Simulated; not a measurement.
# Run report: CH7BO3, molecular dynamics (part 1 of 3)

The run: molecular dynamics of CH7BO3. Method and program: UKS PBE-D4/def2-SVP.

It belongs to a series of runs on one base structure; here: dynamics from the highest image of the converged band. Figures and captions count atoms from 1; the log counts them from 0 in places.

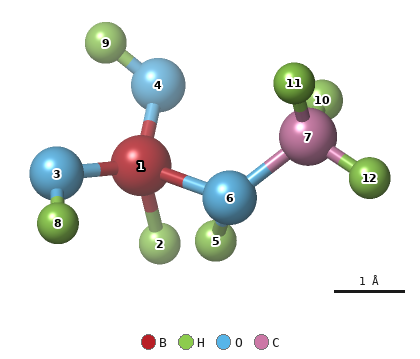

Figure 1. The input geometry (ball-and-stick view, seen at a tilt; atoms are numbered from 1 in the order of the input). Bond lengths as drawn: B–H 1.43 Å, B–O 1.39 to 1.62 Å, C–H 1.11 Å, C–O 1.43 Å and H–O 0.97 to 1.22 Å.

Input
```yaml
crystal:
  periodic: [false, false, false]
  atoms:
    - { symbol: B, position_ang: [-0.572667, -0.765004, 0.114032] }
    - { symbol: H, position_ang: [-0.061949, -1.620416, -0.91555] }
    - { symbol: O, position_ang: [-0.847086, -1.447757, 1.294037] }
    - { symbol: O, position_ang: [-1.569349, 0.024689, -0.449844] }
    - { symbol: H, position_ang: [0.697613, -0.880328, -0.735763] }
    - { symbol: O, position_ang: [0.875175, -0.031757, 0.120547] }
    - { symbol: C, position_ang: [0.95061, 1.347868, -0.251467] }
    - { symbol: H, position_ang: [-0.037325, -1.767414, 1.725631] }
    - { symbol: H, position_ang: [-2.365639, -0.005128, 0.107854] }
    - { symbol: H, position_ang: [0.251986, 1.59113, -1.07887] }
    - { symbol: H, position_ang: [0.686174, 1.977596, 0.622354] }
    - { symbol: H, position_ang: [1.992459, 1.57662, -0.552959] }
magnetization:
  spin_polarized: true
basis:
  gaussian: { orbitals: def2-SVP }
hamiltonian:
  xc: pbe
  dispersion: d4
md:
  timestep: 0.5
  n_steps: 200
  ensemble: nve
  temperature: 100.0
  initial_velocities: maxwell_boltzmann
  seed: 8805
```

Command:
```bash
dft run input.yaml --threads 4 --pin off --max-ram 5120MiB --backend cpu --events-out ev --progress --plain --runs-dir out
```

What the program printed
```
Engine: dft, aarch64-unknown-linux-gnu
Functional definition: PBE
  parameter kappa = 0.804
  parameter beta = 0.06672455060314922
  exchange = pbe_x(kappa = kappa, mu = beta*pi^2/3)
  correlation = pbe_c(beta = beta)
1147 factors; their error is unknown
mean field evaluation 1: about -7943.2558 eV, gradient 5.5e1 eV
mean field evaluation 2: about -7916.3820 eV, gradient 9.9e1 eV
mean field evaluation 4: about -7954.4867 eV, gradient 5.1e0 eV
mean field evaluation 8: about -7954.5913 eV, gradient 1.2e-1 eV
mean field evaluation 16: about -7954.5526 eV, gradient 1.0e-4 eV
mean field -7954.55257303 eV, -292.3244152695 hartree, gradient 5.5e-5 eV, S^2 0.000000; 0 other end points of the search recorded, 0 dependent functions left out
the calculation of the forces begins
reference -7954.55260698 eV, -292.3244165172 hartree; 21, 21 occupied and 84, 84 virtual orbitals, 1147 factors
md step     0: t =     0.00 fs  T =   100.0 K  F+E_penalty+E_count = -7954.74042142 eV  E_kin = 0.129260 eV  conserved = -7954.61116142 eV  (30 SCF iters)
these checks for a lower state are left out or cut short: starts, cluster_reference, orbital_swaps, neighbouring_geometries, increment
1147 factors; their error is unknown
mean field -7954.54958441 eV, -292.3243054397 hartree, gradient 9.1e-6 eV, S^2 0.000000; 0 other end points of the search recorded, 0 dependent functions left out
the calculation of the forces begins
reference -7954.54961846 eV, -292.3243066911 hartree; 21, 21 occupied and 84, 84 virtual orbitals, 1147 factors
md step     1: t =     0.50 fs  T =    98.2 K  F+E_penalty+E_count = -7954.73809969 eV  E_kin = 0.126989 eV  conserved = -7954.61111028 eV  (34 SCF iters)
[... from here on the SCF iterations and repeated set-up lines of each step are left out, up to the last step ...]
md step     2: t =     1.00 fs  T =    93.3 K  F+E_penalty+E_count = -7954.73163720 eV  E_kin = 0.120655 eV  conserved = -7954.61098202 eV  (34 SCF iters)
md step     3: t =     1.50 fs  T =    86.8 K  F+E_penalty+E_count = -7954.72303365 eV  E_kin = 0.112206 eV  conserved = -7954.61082756 eV  (34 SCF iters)
md step     4: t =     2.00 fs  T =    80.5 K  F+E_penalty+E_count = -7954.71470958 eV  E_kin = 0.104006 eV  conserved = -7954.61070326 eV  (34 SCF iters)
md step     5: t =     2.50 fs  T =    75.8 K  F+E_penalty+E_count = -7954.70861793 eV  E_kin = 0.097967 eV  conserved = -7954.61065129 eV  (34 SCF iters)
md step     6: t =     3.00 fs  T =    73.4 K  F+E_penalty+E_count = -7954.70557744 eV  E_kin = 0.094891 eV  conserved = -7954.61068600 eV  (34 SCF iters)
md step     7: t =     3.50 fs  T =    72.9 K  F+E_penalty+E_count = -7954.70505024 eV  E_kin = 0.094262 eV  conserved = -7954.61078854 eV  (34 SCF iters)
md step     8: t =     4.00 fs  T =    73.1 K  F+E_penalty+E_count = -7954.70544415 eV  E_kin = 0.094532 eV  conserved = -7954.61091244 eV  (33 SCF iters)
md step     9: t =     4.50 fs  T =    72.6 K  F+E_penalty+E_count = -7954.70484112 eV  E_kin = 0.093840 eV  conserved = -7954.61100135 eV  (33 SCF iters)
md step    10: t =     5.00 fs  T =    70.3 K  F+E_penalty+E_count = -7954.70187413 eV  E_kin = 0.090861 eV  conserved = -7954.61101297 eV  (34 SCF iters)
md step    11: t =     5.50 fs  T =    66.1 K  F+E_penalty+E_count = -7954.69637592 eV  E_kin = 0.085436 eV  conserved = -7954.61094039 eV  (33 SCF iters)
md step    12: t =     6.00 fs  T =    60.9 K  F+E_penalty+E_count = -7954.68947804 eV  E_kin = 0.078661 eV  conserved = -7954.61081745 eV  (33 SCF iters)
md step    13: t =     6.50 fs  T =    56.0 K  F+E_penalty+E_count = -7954.68308643 eV  E_kin = 0.072385 eV  conserved = -7954.61070155 eV  (26 SCF iters)
md step    14: t =     7.00 fs  T =    52.9 K  F+E_penalty+E_count = -7954.67900050 eV  E_kin = 0.068359 eV  conserved = -7954.61064195 eV  (26 SCF iters)
md step    15: t =     7.50 fs  T =    52.2 K  F+E_penalty+E_count = -7954.67815956 eV  E_kin = 0.067506 eV  conserved = -7954.61065307 eV  (26 SCF iters)
md step    16: t =     8.00 fs  T =    53.9 K  F+E_penalty+E_count = -7954.68041204 eV  E_kin = 0.069700 eV  conserved = -7954.61071220 eV  (33 SCF iters)
md step    17: t =     8.50 fs  T =    57.3 K  F+E_penalty+E_count = -7954.68485199 eV  E_kin = 0.074073 eV  conserved = -7954.61077885 eV  (33 SCF iters)
md step    18: t =     9.00 fs  T =    61.6 K  F+E_penalty+E_count = -7954.69043649 eV  E_kin = 0.079617 eV  conserved = -7954.61081945 eV  (31 SCF iters)
md step    19: t =     9.50 fs  T =    66.3 K  F+E_penalty+E_count = -7954.69651175 eV  E_kin = 0.085691 eV  conserved = -7954.61082089 eV  (33 SCF iters)
md step    20: t =    10.00 fs  T =    71.4 K  F+E_penalty+E_count = -7954.70302991 eV  E_kin = 0.092239 eV  conserved = -7954.61079042 eV  (33 SCF iters)
md step    21: t =    10.50 fs  T =    77.1 K  F+E_penalty+E_count = -7954.71045021 eV  E_kin = 0.099703 eV  conserved = -7954.61074736 eV  (33 SCF iters)
md step    22: t =    11.00 fs  T =    84.1 K  F+E_penalty+E_count = -7954.71945200 eV  E_kin = 0.108740 eV  conserved = -7954.61071215 eV  (33 SCF iters)
md step    23: t =    11.50 fs  T =    92.8 K  F+E_penalty+E_count = -7954.73062165 eV  E_kin = 0.119922 eV  conserved = -7954.61069921 eV  (33 SCF iters)
md step    24: t =    12.00 fs  T =   103.3 K  F+E_penalty+E_count = -7954.74423305 eV  E_kin = 0.133521 eV  conserved = -7954.61071246 eV  (33 SCF iters)
md step    25: t =    12.50 fs  T =   115.6 K  F+E_penalty+E_count = -7954.76018401 eV  E_kin = 0.149437 eV  conserved = -7954.61074685 eV  (33 SCF iters)
md step    26: t =    13.00 fs  T =   129.4 K  F+E_penalty+E_count = -7954.77808175 eV  E_kin = 0.167291 eV  conserved = -7954.61079090 eV  (33 SCF iters)
md step    27: t =    13.50 fs  T =   144.4 K  F+E_penalty+E_count = -7954.79742787 eV  E_kin = 0.186595 eV  conserved = -7954.61083279 eV  (33 SCF iters)
md step    28: t =    14.00 fs  T =   160.1 K  F+E_penalty+E_count = -7954.81780666 eV  E_kin = 0.206939 eV  conserved = -7954.61086730 eV  (33 SCF iters)
md step    29: t =    14.50 fs  T =   176.4 K  F+E_penalty+E_count = -7954.83896370 eV  E_kin = 0.228064 eV  conserved = -7954.61089957 eV  (33 SCF iters)
md step    30: t =    15.00 fs  T =   193.2 K  F+E_penalty+E_count = -7954.86071717 eV  E_kin = 0.249778 eV  conserved = -7954.61093953 eV  (32 SCF iters, 3 dispersion substeps)
md step    31: t =    15.50 fs  T =   210.3 K  F+E_penalty+E_count = -7954.88278438 eV  E_kin = 0.271794 eV  conserved = -7954.61098999 eV  (31 SCF iters, 3 dispersion substeps)
md step    32: t =    16.00 fs  T =   227.2 K  F+E_penalty+E_count = -7954.90473747 eV  E_kin = 0.293705 eV  conserved = -7954.61103261 eV  (31 SCF iters, 3 dispersion substeps)
md step    33: t =    16.50 fs  T =   243.9 K  F+E_penalty+E_count = -7954.92624722 eV  E_kin = 0.315210 eV  conserved = -7954.61103728 eV  (31 SCF iters, 3 dispersion substeps)
md step    34: t =    17.00 fs  T =   260.3 K  F+E_penalty+E_count = -7954.94749857 eV  E_kin = 0.336511 eV  conserved = -7954.61098770 eV  (31 SCF iters, 3 dispersion substeps)
md step    35: t =    17.50 fs  T =   277.4 K  F+E_penalty+E_count = -7954.96940934 eV  E_kin = 0.358506 eV  conserved = -7954.61090311 eV  (31 SCF iters, 3 dispersion substeps)
md step    36: t =    18.00 fs  T =   295.9 K  F+E_penalty+E_count = -7954.99335444 eV  E_kin = 0.382524 eV  conserved = -7954.61083021 eV  (31 SCF iters, 3 dispersion substeps)
md step    37: t =    18.50 fs  T =   316.9 K  F+E_penalty+E_count = -7955.02049956 eV  E_kin = 0.409687 eV  conserved = -7954.61081218 eV  (31 SCF iters, 3 dispersion substeps)
md step    38: t =    19.00 fs  T =   340.6 K  F+E_penalty+E_count = -7955.05117711 eV  E_kin = 0.440314 eV  conserved = -7954.61086341 eV  (30 SCF iters, 3 dispersion substeps)
md step    39: t =    19.50 fs  T =   366.5 K  F+E_penalty+E_count = -7955.08467343 eV  E_kin = 0.473706 eV  conserved = -7954.61096741 eV  (31 SCF iters, 3 dispersion substeps)
md step    40: t =    20.00 fs  T =   393.3 K  F+E_penalty+E_count = -7955.11946072 eV  E_kin = 0.508368 eV  conserved = -7954.61109318 eV  (31 SCF iters, 3 dispersion substeps)
md step    41: t =    20.50 fs  T =   419.7 K  F+E_penalty+E_count = -7955.15365192 eV  E_kin = 0.542440 eV  conserved = -7954.61121173 eV  (31 SCF iters, 3 dispersion substeps)
md step    42: t =    21.00 fs  T =   444.2 K  F+E_penalty+E_count = -7955.18545705 eV  E_kin = 0.574159 eV  conserved = -7954.61129844 eV  (32 SCF iters, 3 dispersion substeps)
md step    43: t =    21.50 fs  T =   465.9 K  F+E_penalty+E_count = -7955.21356743 eV  E_kin = 0.602233 eV  conserved = -7954.61133409 eV  (32 SCF iters, 3 dispersion substeps)
md step    44: t =    22.00 fs  T =   484.4 K  F+E_penalty+E_count = -7955.23745447 eV  E_kin = 0.626147 eV  conserved = -7954.61130733 eV  (32 SCF iters, 3 dispersion substeps)
md step    45: t =    22.50 fs  T =   500.0 K  F+E_penalty+E_count = -7955.25753849 eV  E_kin = 0.646317 eV  conserved = -7954.61122176 eV  (32 SCF iters, 3 dispersion substeps)
md step    46: t =    23.00 fs  T =   513.7 K  F+E_penalty+E_count = -7955.27511344 eV  E_kin = 0.664010 eV  conserved = -7954.61110393 eV  (31 SCF iters, 3 dispersion substeps)
md step    47: t =    23.50 fs  T =   526.8 K  F+E_penalty+E_count = -7955.29192010 eV  E_kin = 0.680919 eV  conserved = -7954.61100096 eV  (31 SCF iters, 3 dispersion substeps)
md step    48: t =    24.00 fs  T =   540.4 K  F+E_penalty+E_count = -7955.30942063 eV  E_kin = 0.698459 eV  conserved = -7954.61096122 eV  (31 SCF iters, 3 dispersion substeps)
md step    49: t =    24.50 fs  T =   554.8 K  F+E_penalty+E_count = -7955.32808079 eV  E_kin = 0.717078 eV  conserved = -7954.61100297 eV  (31 SCF iters, 3 dispersion substeps)
md step    50: t =    25.00 fs  T =   569.4 K  F+E_penalty+E_count = -7955.34712020 eV  E_kin = 0.736026 eV  conserved = -7954.61109429 eV  (31 SCF iters, 3 dispersion substeps)
md step    51: t =    25.50 fs  T =   583.2 K  F+E_penalty+E_count = -7955.36501045 eV  E_kin = 0.753842 eV  conserved = -7954.61116827 eV  (30 SCF iters, 3 dispersion substeps)
md step    52: t =    26.00 fs  T =   595.2 K  F+E_penalty+E_count = -7955.38048729 eV  E_kin = 0.769317 eV  conserved = -7954.61117061 eV  (30 SCF iters, 3 dispersion substeps)
md step    53: t =    26.50 fs  T =   605.2 K  F+E_penalty+E_count = -7955.39336841 eV  E_kin = 0.782263 eV  conserved = -7954.61110563 eV  (30 SCF iters, 3 dispersion substeps)
md step    54: t =    27.00 fs  T =   613.9 K  F+E_penalty+E_count = -7955.40451579 eV  E_kin = 0.793480 eV  conserved = -7954.61103551 eV  (30 SCF iters, 3 dispersion substeps)
md step    55: t =    27.50 fs  T =   621.9 K  F+E_penalty+E_count = -7955.41495748 eV  E_kin = 0.803931 eV  conserved = -7954.61102603 eV  (30 SCF iters, 3 dispersion substeps)
md step    56: t =    28.00 fs  T =   629.6 K  F+E_penalty+E_count = -7955.42492426 eV  E_kin = 0.813830 eV  conserved = -7954.61109379 eV  (31 SCF iters, 3 dispersion substeps)
md step    57: t =    28.50 fs  T =   636.2 K  F+E_penalty+E_count = -7955.43358224 eV  E_kin = 0.822383 eV  conserved = -7954.61119913 eV  (31 SCF iters, 3 dispersion substeps)
md step    58: t =    29.00 fs  T =   640.8 K  F+E_penalty+E_count = -7955.43956639 eV  E_kin = 0.828279 eV  conserved = -7954.61128704 eV  (31 SCF iters, 3 dispersion substeps)
md step    59: t =    29.50 fs  T =   642.5 K  F+E_penalty+E_count = -7955.44176088 eV  E_kin = 0.830435 eV  conserved = -7954.61132538 eV  (31 SCF iters, 3 dispersion substeps)
md step    60: t =    30.00 fs  T =   640.9 K  F+E_penalty+E_count = -7955.43977549 eV  E_kin = 0.828465 eV  conserved = -7954.61131001 eV  (31 SCF iters, 3 dispersion substeps)
md step    61: t =    30.50 fs  T =   636.5 K  F+E_penalty+E_count = -7955.43401362 eV  E_kin = 0.822764 eV  conserved = -7954.61124996 eV  (31 SCF iters, 3 dispersion substeps)
md step    62: t =    31.00 fs  T =   630.0 K  F+E_penalty+E_count = -7955.42553565 eV  E_kin = 0.814381 eV  conserved = -7954.61115504 eV  (31 SCF iters, 3 dispersion substeps)
md step    63: t =    31.50 fs  T =   622.7 K  F+E_penalty+E_count = -7955.41588617 eV  E_kin = 0.804847 eV  conserved = -7954.61103947 eV  (30 SCF iters, 3 dispersion substeps)
md step    64: t =    32.00 fs  T =   615.7 K  F+E_penalty+E_count = -7955.40684550 eV  E_kin = 0.795914 eV  conserved = -7954.61093135 eV  (31 SCF iters, 3 dispersion substeps)
md step    65: t =    32.50 fs  T =   610.5 K  F+E_penalty+E_count = -7955.39998654 eV  E_kin = 0.789115 eV  conserved = -7954.61087150 eV  (31 SCF iters, 3 dispersion substeps)
md step    66: t =    33.00 fs  T =   607.4 K  F+E_penalty+E_count = -7955.39606932 eV  E_kin = 0.785175 eV  conserved = -7954.61089418 eV  (31 SCF iters, 3 dispersion substeps)
md step    67: t =    33.50 fs  T =   606.2 K  F+E_penalty+E_count = -7955.39456895 eV  E_kin = 0.783572 eV  conserved = -7954.61099729 eV  (31 SCF iters, 3 dispersion substeps)
md step    68: t =    34.00 fs  T =   605.5 K  F+E_penalty+E_count = -7955.39376014 eV  E_kin = 0.782632 eV  conserved = -7954.61112826 eV  (31 SCF iters, 3 dispersion substeps)
md step    69: t =    34.50 fs  T =   603.7 K  F+E_penalty+E_count = -7955.39154155 eV  E_kin = 0.780335 eV  conserved = -7954.61120679 eV  (31 SCF iters, 3 dispersion substeps)
md step    70: t =    35.00 fs  T =   599.9 K  F+E_penalty+E_count = -7955.38664285 eV  E_kin = 0.775464 eV  conserved = -7954.61117908 eV  (31 SCF iters, 3 dispersion substeps)
md step    71: t =    35.50 fs  T =   594.4 K  F+E_penalty+E_count = -7955.37941130 eV  E_kin = 0.768346 eV  conserved = -7954.61106486 eV  (31 SCF iters, 3 dispersion substeps)
md step    72: t =    36.00 fs  T =   588.4 K  F+E_penalty+E_count = -7955.37151062 eV  E_kin = 0.760561 eV  conserved = -7954.61094921 eV  (31 SCF iters, 3 dispersion substeps)
md step    73: t =    36.50 fs  T =   583.1 K  F+E_penalty+E_count = -7955.36466643 eV  E_kin = 0.753750 eV  conserved = -7954.61091635 eV  (31 SCF iters, 3 dispersion substeps)
md step    74: t =    37.00 fs  T =   579.0 K  F+E_penalty+E_count = -7955.35942452 eV  E_kin = 0.748444 eV  conserved = -7954.61098099 eV  (31 SCF iters, 3 dispersion substeps)
md step    75: t =    37.50 fs  T =   575.4 K  F+E_penalty+E_count = -7955.35490900 eV  E_kin = 0.743826 eV  conserved = -7954.61108279 eV  (31 SCF iters, 3 dispersion substeps)
md step    76: t =    38.00 fs  T =   571.4 K  F+E_penalty+E_count = -7955.34968196 eV  E_kin = 0.738541 eV  conserved = -7954.61114093 eV  (30 SCF iters, 3 dispersion substeps)
md step    77: t =    38.50 fs  T =   566.2 K  F+E_penalty+E_count = -7955.34292674 eV  E_kin = 0.731814 eV  conserved = -7954.61111312 eV  (31 SCF iters, 3 dispersion substeps)
md step    78: t =    39.00 fs  T =   560.2 K  F+E_penalty+E_count = -7955.33509830 eV  E_kin = 0.724087 eV  conserved = -7954.61101121 eV  (30 SCF iters, 3 dispersion substeps)
md step    79: t =    39.50 fs  T =   554.6 K  F+E_penalty+E_count = -7955.32777091 eV  E_kin = 0.716891 eV  conserved = -7954.61088030 eV  (31 SCF iters, 3 dispersion substeps)
md step    80: t =    40.00 fs  T =   551.0 K  F+E_penalty+E_count = -7955.32296067 eV  E_kin = 0.712190 eV  conserved = -7954.61077043 eV  (32 SCF iters, 3 dispersion substeps)
md step    81: t =    40.50 fs  T =   550.5 K  F+E_penalty+E_count = -7955.32234417 eV  E_kin = 0.711624 eV  conserved = -7954.61072010 eV  (32 SCF iters, 3 dispersion substeps)
md step    82: t =    41.00 fs  T =   553.8 K  F+E_penalty+E_count = -7955.32663870 eV  E_kin = 0.715886 eV  conserved = -7954.61075274 eV  (32 SCF iters, 3 dispersion substeps)
md step    83: t =    41.50 fs  T =   560.4 K  F+E_penalty+E_count = -7955.33522491 eV  E_kin = 0.724349 eV  conserved = -7954.61087580 eV  (32 SCF iters, 3 dispersion substeps)
md step    84: t =    42.00 fs  T =   568.6 K  F+E_penalty+E_count = -7955.34604685 eV  E_kin = 0.734974 eV  conserved = -7954.61107297 eV  (32 SCF iters, 3 dispersion substeps)
md step    85: t =    42.50 fs  T =   576.1 K  F+E_penalty+E_count = -7955.35590555 eV  E_kin = 0.744612 eV  conserved = -7954.61129362 eV  (32 SCF iters, 3 dispersion substeps)
md step    86: t =    43.00 fs  T =   580.1 K  F+E_penalty+E_count = -7955.36129288 eV  E_kin = 0.749840 eV  conserved = -7954.61145309 eV  (32 SCF iters, 3 dispersion substeps)
md step    87: t =    43.50 fs  T =   578.9 K  F+E_penalty+E_count = -7955.35971053 eV  E_kin = 0.748246 eV  conserved = -7954.61146473 eV  (31 SCF iters, 3 dispersion substeps)
md step    88: t =    44.00 fs  T =   572.2 K  F+E_penalty+E_count = -7955.35097222 eV  E_kin = 0.739677 eV  conserved = -7954.61129538 eV  (31 SCF iters, 3 dispersion substeps)
md step    89: t =    44.50 fs  T =   562.2 K  F+E_penalty+E_count = -7955.33766433 eV  E_kin = 0.726659 eV  conserved = -7954.61100531 eV  (31 SCF iters, 3 dispersion substeps)
md step    90: t =    45.00 fs  T =   552.0 K  F+E_penalty+E_count = -7955.32420604 eV  E_kin = 0.713479 eV  conserved = -7954.61072704 eV  (29 SCF iters, 3 dispersion substeps)
md step    91: t =    45.50 fs  T =   544.8 K  F+E_penalty+E_count = -7955.31485441 eV  E_kin = 0.704270 eV  conserved = -7954.61058466 eV  (31 SCF iters, 3 dispersion substeps)
md step    92: t =    46.00 fs  T =   542.5 K  F+E_penalty+E_count = -7955.31183947 eV  E_kin = 0.701221 eV  conserved = -7954.61061860 eV  (31 SCF iters, 3 dispersion substeps)
md step    93: t =    46.50 fs  T =   544.6 K  F+E_penalty+E_count = -7955.31472411 eV  E_kin = 0.703946 eV  conserved = -7954.61077858 eV  (31 SCF iters, 3 dispersion substeps)
md step    94: t =    47.00 fs  T =   549.4 K  F+E_penalty+E_count = -7955.32111431 eV  E_kin = 0.710136 eV  conserved = -7954.61097824 eV  (31 SCF iters, 3 dispersion substeps)
md step    95: t =    47.50 fs  T =   554.6 K  F+E_penalty+E_count = -7955.32797019 eV  E_kin = 0.716825 eV  conserved = -7954.61114502 eV  (31 SCF iters, 3 dispersion substeps)
md step    96: t =    48.00 fs  T =   558.2 K  F+E_penalty+E_count = -7955.33273621 eV  E_kin = 0.721495 eV  conserved = -7954.61124085 eV  (31 SCF iters, 3 dispersion substeps)
md step    97: t =    48.50 fs  T =   559.1 K  F+E_penalty+E_count = -7955.33396725 eV  E_kin = 0.722713 eV  conserved = -7954.61125396 eV  (31 SCF iters, 3 dispersion substeps)
md step    98: t =    49.00 fs  T =   557.3 K  F+E_penalty+E_count = -7955.33152420 eV  E_kin = 0.720333 eV  conserved = -7954.61119090 eV  (31 SCF iters, 3 dispersion substeps)
md step    99: t =    49.50 fs  T =   553.4 K  F+E_penalty+E_count = -7955.32645928 eV  E_kin = 0.715384 eV  conserved = -7954.61107537 eV  (31 SCF iters, 3 dispersion substeps)
md step   100: t =    50.00 fs  T =   549.0 K  F+E_penalty+E_count = -7955.32062208 eV  E_kin = 0.709673 eV  conserved = -7954.61094861 eV  (31 SCF iters, 3 dispersion substeps)
md step   101: t =    50.50 fs  T =   545.5 K  F+E_penalty+E_count = -7955.31600461 eV  E_kin = 0.705144 eV  conserved = -7954.61086034 eV  (31 SCF iters, 3 dispersion substeps)
md step   102: t =    51.00 fs  T =   544.0 K  F+E_penalty+E_count = -7955.31398338 eV  E_kin = 0.703138 eV  conserved = -7954.61084585 eV  (31 SCF iters, 3 dispersion substeps)
md step   103: t =    51.50 fs  T =   544.6 K  F+E_penalty+E_count = -7955.31480703 eV  E_kin = 0.703907 eV  conserved = -7954.61090013 eV  (30 SCF iters, 3 dispersion substeps)
md step   104: t =    52.00 fs  T =   546.7 K  F+E_penalty+E_count = -7955.31769784 eV  E_kin = 0.706725 eV  conserved = -7954.61097268 eV  (30 SCF iters, 3 dispersion substeps)
```

Timing: the PBE-D4/def2-SVP dynamics run behind this (12 atoms in its input) took 7.9 min on 4 threads of Arm Neoverse N1, with a peak memory of 0.17 GiB. The host was shared with other jobs. The program was a development build.
